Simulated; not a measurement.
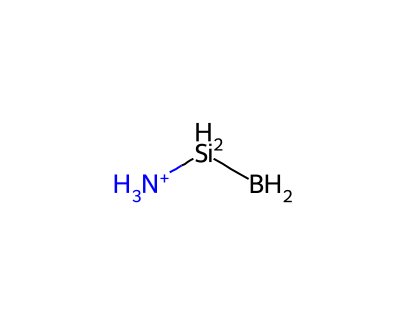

Structural formula above. State: charge +1, singlet. The geometry was computed by an optimisation with PBE0-D4/def2-TZVP. No frequency run is at hand to confirm it as a minimum.

Describe the 3D structure.

It has 10 atoms: 1 boron, 7 hydrogen, 1 nitrogen and 1 silicon (BH₇NSi⁺). SMILES: `B[SiH2][NH3+]`. It has no ring. Among its groups: Si–H bond, Si–N bond, B–H bond. The point group is Cs. Coordination: 1 B trigonal planar; 1 Si tetrahedral; 1 N tetrahedral.

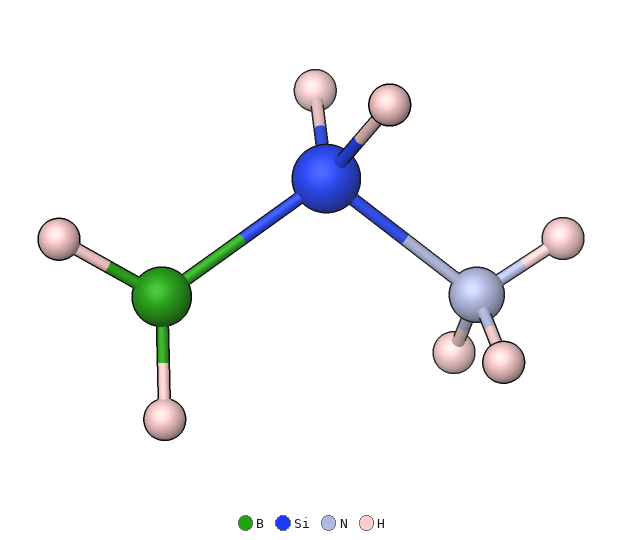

Run time: the PBE0-D4/def2-TZVP relaxation behind this (10 atoms in its input) took 19 s of wall time on 2 threads of Arm Neoverse V2. The host was shared, so the time is rough. The program was a development build.
